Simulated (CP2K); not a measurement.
**NEXAFS of chloropyrazine from linear-response TDDFT**

Wanted: line positions and strengths at the Cl L₂,₃ edge of chloropyrazine.

Program: CP2K 2026.2. Level of theory: linear-response TDDFT with core-valence separation, all-electron GAPW. Results are calculated unless marked as measured.

**1. Starting point**

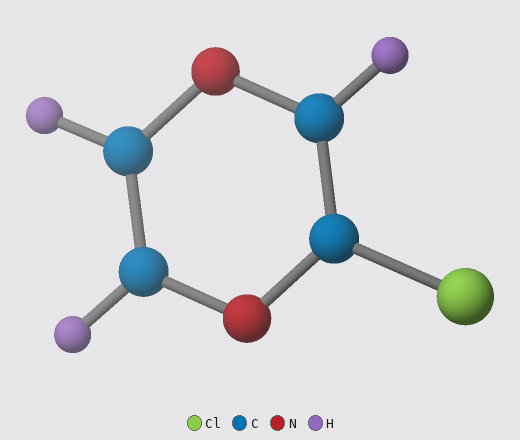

The starting structure, seen tilted (chlorine green, carbon blue, nitrogen red, hydrogen purple).

Bond lengths: Cl1–C2 1.711 Å, C2–C3 1.386 Å, C3–N4 1.357 Å, N4–C5 1.354 Å, C5–C6 1.387 Å, C2–N7 1.351 Å, C6–N7 1.353 Å, C3–H8 1.084 Å, C5–H9 1.085 Å, C6–H10 1.084 Å. Angles: Cl1–C2–C3 121.9°, Cl1–C2–N7 115.4°, C3–C2–N7 122.8°, C2–C3–N4 122.3°, C2–C3–H8 121.8°, N4–C3–H8 115.9°, C3–N4–C5 115.0°, N4–C5–C6 122.4°, N4–C5–H9 116.1°, C6–C5–H9 121.5°, C5–C6–N7 122.7°, C5–C6–H10 121.4°, N7–C6–H10 115.9°, C2–N7–C6 114.9°.

**2. Geometry**

The start structure is a rough guess, built from the bonding pattern.

run.inp

```
&GLOBAL
  PROJECT mol
  RUN_TYPE GEO_OPT
  PRINT_LEVEL LOW
  PREFERRED_DIAG_LIBRARY SCALAPACK
&END GLOBAL
&MOTION
  &GEO_OPT
    OPTIMIZER BFGS
    MAX_ITER 60
    MAX_FORCE 6.0E-4
    MAX_DR 6.0E-3
    RMS_DR 3.0E-3
  &END GEO_OPT
&END MOTION
&FORCE_EVAL
  &DFT
    BASIS_SET_FILE_NAME BASIS_MOLOPT_UZH
    POTENTIAL_FILE_NAME POTENTIAL_UZH
    CHARGE 0
    &MGRID
      CUTOFF 320
      REL_CUTOFF 40
    &END MGRID
    &SCF
      EPS_SCF 1.0E-6
      MAX_SCF 60
    &END SCF
    &XC
      &XC_FUNCTIONAL PBE
      &END XC_FUNCTIONAL
    &END XC
  &END DFT
  &SUBSYS
    &CELL
      ABC 12 12 12
      PERIODIC XYZ
    &END CELL
    &TOPOLOGY
      &CENTER_COORDINATES
      &END CENTER_COORDINATES
    &END TOPOLOGY
    &COORD
      Cl    2.531200   -1.577100   -0.043900
      C     1.084300   -0.663700   -0.017300
      C     1.090200    0.711200    0.155400
      N    -0.051700    1.444600    0.177900
      C    -1.192100    0.733000    0.019500
      C    -1.191000   -0.643500   -0.153000
      N    -0.053000   -1.375600   -0.175700
      H     2.011800    1.267100    0.281100
      H    -2.115200    1.302100    0.034700
      H    -2.114500   -1.198000   -0.278700
    &END COORD
    &KIND Cl
      BASIS_SET TZV2P-MOLOPT-PBE-GTH-q7
      POTENTIAL GTH-PBE-q7
    &END KIND
    &KIND C
      BASIS_SET TZV2P-MOLOPT-PBE-GTH-q4
      POTENTIAL GTH-PBE-q4
    &END KIND
    &KIND N
      BASIS_SET TZV2P-MOLOPT-PBE-GTH-q5
      POTENTIAL GTH-PBE-q5
    &END KIND
    &KIND H
      BASIS_SET TZV2P-MOLOPT-PBE-GTH-q1
      POTENTIAL GTH-PBE-q1
    &END KIND
  &END SUBSYS
&END FORCE_EVAL
```

Started as:

```bash
OMP_NUM_THREADS=2 cp2k.psmp -i run.inp -o run.out
```

Numbers of over 12 decimals in the logs are rounded to 6 here.

Log:

```text
 [... set-up and first SCF ...]
    21 DIIS/Diag.  0.82E-06    1.1     0.00000073       -59.3773373509  8.53E-14
  *** SCF run converged in    21 steps ***
  Electronic density on regular grids:        -36.0000000001       -0.0000000001
  Core density on regular grids:               35.9999999975       -0.0000000025
  Total charge density on r-space grids:       -0.0000000026
  Total charge density g-space grids:          -0.0000000026
  Overlap energy of the core charge distribution:               1.89947e-06
[...]
Total charge density on r-space grids:       -0.0000000023
  Total charge density g-space grids:          -0.0000000023
  Overlap energy of the core charge distribution:               1.66911e-06
  Self energy of the core charge distribution:               -140.942476
  Core Hamiltonian energy:                                     40.338086
  Hartree energy:                                              57.151736
  Exchange-correlation energy:                                -15.926986
  Total energy:                                               -59.379638
 ENERGY| Total FORCE_EVAL ( QS ) energy [hartree]            -59.379638
```

The job ended after 4.3 min (2 threads of Arm Neoverse V1, shared host; peak memory 0.99 GiB).

The optimisation converged. Bond lengths (Å): Cl1–C2 1.746, C2–C3 1.404, C2–N7 1.325, C3–N4 1.337, N4–C5 1.345, C5–C6 1.394, C6–N7 1.346, C–H 1.091.

**3. Cl L₂,₃ edge, PBEh(45%), aug-pc-1**

One atom of each bonding pattern is excited: Cl1 (bonded to C).

run.inp

```
&GLOBAL
  PROJECT mol
  RUN_TYPE ENERGY
  PRINT_LEVEL LOW
  PREFERRED_DIAG_LIBRARY SCALAPACK
&END GLOBAL
&FORCE_EVAL
  &DFT
    BASIS_SET_FILE_NAME EMSL_BASIS_SETS
    POTENTIAL_FILE_NAME POTENTIAL
    AUTO_BASIS RI_XAS MEDIUM
    CHARGE 0
    &MGRID
      CUTOFF 300
      REL_CUTOFF 50
      NGRIDS 5
    &END MGRID
    &QS
      METHOD GAPW
    &END QS
    &POISSON
      PERIODIC NONE
      PSOLVER WAVELET
    &END POISSON
    &SCF
      SCF_GUESS ATOMIC
      EPS_SCF 1.0E-07
      MAX_SCF 60
    &END SCF
    &RELATIVISTIC
      METHOD ZORA
      ZORA_TYPE MP
      TRANSFORMATION ATOM
    &END RELATIVISTIC
    &XC
      &XC_FUNCTIONAL
        &HYB_GGA_XC_PBEH
          _BETA 0.45
        &END HYB_GGA_XC_PBEH
      &END XC_FUNCTIONAL
      &HF
        FRACTION 0.45
        &MEMORY
          MAX_MEMORY 4800
        &END MEMORY
      &END HF
    &END XC
    &XAS_TDP
      &DONOR_STATES
        DEFINE_EXCITED BY_INDEX
        ATOM_LIST 1
        STATE_TYPES 2p
        N_SEARCH 11
        LOCALIZE
      &END DONOR_STATES
      TAMM_DANCOFF T
      N_EXCITED 16
      EXCITATIONS RCS_SINGLET
      EXCITATIONS RCS_TRIPLET
      SOC
      GRID Cl 150 200
      &KERNEL
        RI_REGION 3
        &XC_FUNCTIONAL
          &HYB_GGA_XC_PBEH
            _BETA 0.45
          &END HYB_GGA_XC_PBEH
        &END XC_FUNCTIONAL
        &EXACT_EXCHANGE
          FRACTION 0.45
        &END EXACT_EXCHANGE
      &END KERNEL
    &END XAS_TDP
    &LOCALIZE
    &END LOCALIZE
  &END DFT
  &SUBSYS
    &CELL
      ABC 13 13 13
      PERIODIC NONE
    &END CELL
    &TOPOLOGY
      &CENTER_COORDINATES
      &END CENTER_COORDINATES
    &END TOPOLOGY
    &COORD
      Cl    2.569827   -1.552264   -0.094721
      C     1.062366   -0.671891   -0.044250
      C     1.087397    0.714444    0.179012
      N    -0.049002    1.416217    0.230248
      C    -1.193619    0.732692    0.051661
      C    -1.197735   -0.642918   -0.176186
      N    -0.057819   -1.356766   -0.220551
      H     2.028829    1.250526    0.311992
      H    -2.122638    1.304502    0.092787
      H    -2.127605   -1.194542   -0.329992
    &END COORD
    &KIND Cl
      BASIS_SET aug-pc-1
      POTENTIAL ALL
    &END KIND
    &KIND C
      BASIS_SET aug-pc-1
      POTENTIAL ALL
    &END KIND
    &KIND N
      BASIS_SET aug-pc-1
      POTENTIAL ALL
    &END KIND
    &KIND H
      BASIS_SET aug-pc-1
      POTENTIAL ALL
    &END KIND
  &END SUBSYS
&END FORCE_EVAL
```

Log:

```text
[banner, memory and clock lines left out]
 [... set-up lines ...]
 [... banner ...]
 TOTAL NUMBERS AND MAXIMUM NUMBERS
  Total number of            - Atomic kinds:                                   4
                             - Atoms:                                         10
                             - Shell sets:                                    71
                             - Shells:                                        80
                             - Primitive Cartesian functions:                134
                             - Cartesian basis functions:                    206
                             - Spherical basis functions:                    192
  Maximum angular momentum of the orbital basis functions:                     2
 SCF PARAMETERS         Density guess:                                    ATOMIC
                        max_scf:                                              60
                        max_scf_history:                                       0
                        max_diis:                                              4
                        eps_scf:                                        1.00E-07
                        eps_scf_history:                                0.00E+00
                        eps_diis:                                       1.00E-01
                        eps_eigval:                                     1.00E-05
                        level_shift [a.u.]:                             0.000000
                        Mixing method:                           DIRECT_P_MIXING
                        No outer SCF
 Extrapolation method: initial_guess
 Number of electrons:                                                         58
 Number of occupied orbitals:                                                 29
 Number of molecular orbitals:                                                29
 Number of orbital functions:                                                192
 Number of independent orbital functions:                                    192
 SCF WAVEFUNCTION OPTIMIZATION
  Step     Update method      Time    Convergence         Total energy    Change
     1 P_Mix/Diag. 0.40E+00   17.0     2.63449575      -727.7472335565 -7.28E+02
     2 P_Mix/Diag. 0.40E+00    3.0     1.96261542      -726.6763117829  1.07E+00
     3 P_Mix/Diag. 0.40E+00    3.1     1.39298659      -726.1791414500  4.97E-01
     4 P_Mix/Diag. 0.40E+00    3.1     0.98733901      -725.9350874046  2.44E-01
     5 P_Mix/Diag. 0.40E+00    3.1     0.68252832      -725.8088041546  1.26E-01
     6 P_Mix/Diag. 0.40E+00    3.0     0.46414684      -725.7405308785  6.83E-02
     7 P_Mix/Diag. 0.40E+00    3.1     0.31176706      -725.7023679276  3.82E-02
     8 P_Mix/Diag. 0.40E+00    3.1     0.20755610      -725.6805230282  2.18E-02
     9 P_Mix/Diag. 0.40E+00    3.1     0.13728139      -725.6678149093  1.27E-02
    10 P_Mix/Diag. 0.40E+00    3.0     0.09037054      -725.6603425440  7.47E-03
    11 DIIS/Diag.  0.61E-03    3.1     0.06842284      -725.6559181069  4.42E-03
    12 DIIS/Diag.  0.23E-04    3.1     0.00004266      -725.6493782763  6.54E-03
    13 DIIS/Diag.  0.57E-05    3.1     0.00011505      -725.6493782788 -2.51E-09
    14 DIIS/Diag.  0.42E-05    3.1     0.00006379      -725.6493782790 -1.63E-10
    15 DIIS/Diag.  0.28E-05    3.1     0.00001663      -725.6493782791 -5.47E-11
    16 DIIS/Diag.  0.35E-06    3.1     0.00000070      -725.6493782791 -2.22E-11
    17 DIIS/Diag.  0.25E-06    3.1     0.00000059      -725.6493782791  3.41E-13
    18 DIIS/Diag.  0.21E-06    3.1     0.00000053      -725.6493782791 -1.02E-12
    19 DIIS/Diag.  0.45E-07    3.0     0.00000003      -725.6493782791  1.14E-13
  *** SCF run converged in    19 steps ***
  Electronic density on regular grids:        -40.2811802124       17.7188197876
  Core density on regular grids:               58.0000000000       -0.0000000000
  Hard and soft densities (Lebedev):         -334.9894979368     -317.2706776630
  Total Rho_soft + Rho1_hard - Rho1_soft      -58.0000004862
  Total charge density (r-space):              -0.0000004862
  Total Rho_soft + Rho0_soft (g-space):        -0.0000010577
  Overlap energy of the core charge distribution:               6.44665e-06
  Self energy of the core charge distribution:               -415.123988
  Core Hamiltonian energy:                                   -310.560960
  Hartree energy:                                             135.578672
  Exchange-correlation energy:                                -11.588537
  Hartree-Fock Exchange energy:                               -28.112034
  GAPW| Exc from hard and soft atomic rho1:                   -24.716786
  GAPW| local Eh = 1 center integrals:                        -71.125751
  Total energy:                                              -725.649378
  !===========================================================================!
  !                              XAS TDP                                      !
  !    Starting TDDFPT driven X-rays absorption spectroscopy calculations     !
  !===========================================================================!
  # Create and initialize the XAS_TDP environment
 LOCALIZE| The spread relative to a set of orbitals is computed
 LOCALIZE| Orbitals to be localized: Those with index between          1 and       11
 LOCALIZE| Spread defined by the Berry phase operator
 LOCALIZE| Optimal unitary transformation generated by Jacobi algorithm
  XAS_TDP| Reference calculation: Restricted Closed-Shell Kohn-Sham
  XAS_TDP| Tamm-Dancoff Approximation (TDA): On
  XAS_TDP| Transition Dipole Representation: VELOCITY
  XAS_TDP| EPS_PGF_XAS: 1.0E-05 (= EPS_PGF_ORB)
  XAS_TDP| EPS_FILTER: 1.0E-10
  XAS_TDP| Radial Grid(s) Info: Kind,  na,  nr
                                  Cl, 150, 200
  XAS_TDP| RI Region's Radius:  3.00 Ang
  XAS_TDP| XC Kernel Functional(s) used for the kernel:
 [... set-up lines ...]
  XAS_TDP| Exact Exchange Kernel: Yes
  EXACT_EXCHANGE| Scale: 0.450
  EXACT_EXCHANGE| Potential : Coulomb
  EXACT_EXCHANGE| EPS_SCREENING: 1.0E-08
  XAS_TDP| Overlap matrix occupation:  1.00
  # Localizing core orbitals for better identification
    Spread Functional     sum_in -w_i ln(|z_in|^2)    sum_in w_i(1-|z_in|^2)
                          sum_in w_i(1-|z_in|^2)/n
    Initial Spread (Berry) :                 1.4662846079        1.4633334276
                                             0.1330303116
    Localization by iterative Jacobi rotation
    Localization  for spin   1 converged in   4573 iterations
    Spread Functional     sum_in -w_i ln(|z_in|^2)    sum_in w_i(1-|z_in|^2)
                          sum_in w_i(1-|z_in|^2)/n
    Total Spread (Berry) :                   1.2213512605        1.2195758262
                                             0.1108705297
  # Diagonalize localized MOs wrt the KS matrix in the subspace of each excited
    atom for better donor state identification.
  # Assign the relevant subset of the   11  lowest energy MOs to excited atoms
                    Associated    Associated        Distance to   MO spread (Ang^2)
  Spin  MO index    atom index     atom kind    MO center (Ang)   -w_i ln(|z_ij|^2)
     1         1             1            Cl          1.631E-06           3.131E-03
     1         8             1            Cl          1.534E-03           6.536E-02
     1         9             1            Cl          1.439E-03           5.754E-02
     1        10             1            Cl          1.806E-05           5.747E-02
     1        11             1            Cl          4.888E-05           5.743E-02
  # Integrating the xc kernel on the atomic grids ...
      Excited atom, natoms in RI_REGION:
                 1                    5
  # Computing the RI 3-center Coulomb integrals ...
  # Computing the RI 3-center Exchange integrals for batch    1(/   1) of 1 atoms of kind: Cl
  # Start of calculations for donor state of type 2p for atom   1 of kind Cl
    The following localized MO(s) have been associated with the donor state(s)
    based on the overlap with the components of a minimal STO basis:
                                             Spin   MO index     overlap(sum)
                                                1          9          1.52197
                                                1         10          1.39629
                                                1         11          1.20950
    The next best overlap for spin 1 is 0.00847 for MO with index    8
    Mulliken population analysis retricted to the associated MO(s) yields:
                                                  Spin  MO index     charge
                                                     1         9      1.000
                                                     1        10      1.001
                                                     1        11      1.001
    Calculations done:
    First singlet XAS excitation energy (eV):                199.994820
    First triplet XAS excitation energy (eV):                199.750502
    First SOC XAS excitation energy (eV):                    199.230229
  !===========================================================================!
  !     End of TDDFPT driven X-rays absorption spectroscopy calculations      !
  !===========================================================================!
 ENERGY| Total FORCE_EVAL ( QS ) energy [hartree]           -725.649378
```

Elapsed: 81 s, on 2 threads; peak memory 2 GiB; 2.4 min of CPU time.

192 basis functions. The leading line of an atom is its first one with 35 % of the strongest within 2.5 eV of its lowest line over the strength cut. The first lines with a strength over 0.0003, states within 0.01 eV together:

| atom | energy (eV) | states | strength, one atom |
| --- | --- | --- | --- |
| Cl1 (bonded to C) | 199.39 | 2 | 0.0074 |
|  | 200.86 | 4 | 0.0003 |
|  | 200.90 | 2 | 0.0049 |
|  | 201.91 | 2 | 0.0009 |
|  | 202.04 | 2 | 0.0005 |
|  | 202.08 | 1 | 0.0015 |
|  | 203.56 | 6 | 0.0007 |

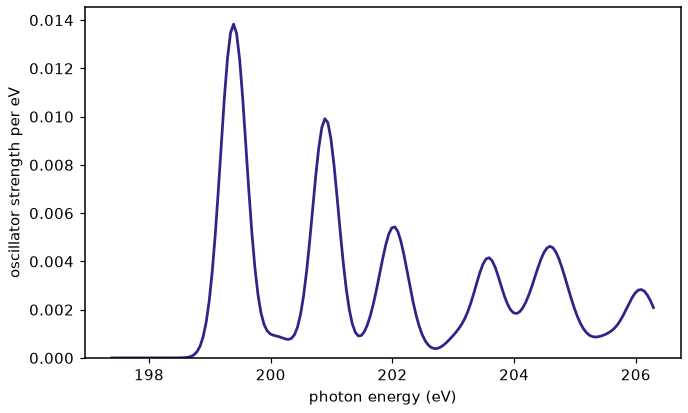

The Cl L₂,₃ spectrum of all atoms, Gaussian full width 0.5 eV.

**4. GW2X correction, Cl L₂,₃ edge**

Changed: GW2X switched on. The orbitals of the earlier run with this functional and basis are copied in, so most of the SCF is skipped.

run.inp, as its differences from that of step 3:

```diff
@@ -25,3 +25,3 @@
     &SCF
-      SCF_GUESS ATOMIC
+      SCF_GUESS RESTART
       EPS_SCF 1.0E-07
@@ -72,2 +72,4 @@
       &END KERNEL
+      &GW2X
+      &END GW2X
     &END XAS_TDP
```

Log:

```text
 [... SCF ...]
 Total energy:                                              -725.649378
 [...]
  # Start of calculations for donor state of type 2p for atom   1 of kind Cl
    The following localized MO(s) have been associated with the donor state(s)
    based on the overlap with the components of a minimal STO basis:
                                             Spin   MO index     overlap(sum)
                                                1          9          1.52197
                                                1         10          1.39629
                                                1         11          1.20950
    The next best overlap for spin 1 is 0.00847 for MO with index    8
    Mulliken population analysis retricted to the associated MO(s) yields:
                                                  Spin  MO index     charge
                                                     1         9      1.000
                                                     1        10      1.001
                                                     1        11      1.001
    - GW2X correction for donor MO with spin  1 and MO index    9:
                             iteration                convergence (eV)
                                     1                        9.921214
                                     2                        1.128506
                                     3                        0.006646
      Final GW2X shift for this donor MO (eV):   3.524225
    - GW2X correction for donor MO with spin  1 and MO index   10:
                             iteration                convergence (eV)
                                     1                        9.971407
[...]
Final GW2X shift for this donor MO (eV):   3.604566
    - GW2X correction for donor MO with spin  1 and MO index   11:
                             iteration                convergence (eV)
[...]
2                        1.145150
                                     3                        0.006854
      Final GW2X shift for this donor MO (eV):   3.611584
    Calculations done:
    First singlet XAS excitation energy (eV):                203.606401
    First triplet XAS excitation energy (eV):                203.289869
    First SOC XAS excitation energy (eV):                    202.790229
    Ionization potentials for XPS (GW2X + SOC):              208.824890
                                                             207.387818
                                                             207.248139
  !===========================================================================!
  !     End of TDDFPT driven X-rays absorption spectroscopy calculations      !
  !===========================================================================!
 ENERGY| Total FORCE_EVAL ( QS ) energy [hartree]           -723.703207
```

It took 32 s on 2 threads; peak memory 2.1 GiB.

The closing ENERGY line (-723.703 Ha) differs from the SCF total energy (-725.649 Ha); it is printed after the GW2X step and isn't used here.

The lowest line over the strength cut lies at 202.98 eV, against 199.39 eV (PBEh(45%), aug-pc-1).

Core ionisation energies at this level: Cl1 207.25/207.39/208.82 eV; the 2p½ level lies 1.51 eV above the 2p3/2 pair.

[end of part 1 of 2]

[Banner, clock and machine lines of the logs are left out without a mark of their own.]

[Logs are printed without paths, hosts, clocks, repeated set-up lines and the standing remarks that a program may print on its own settings, such as how far it seeks lower states.]

[Hosts, paths, dates, database ids (printed as entryN), source tags and the programs' standing remarks are cut or masked in the printed files.]
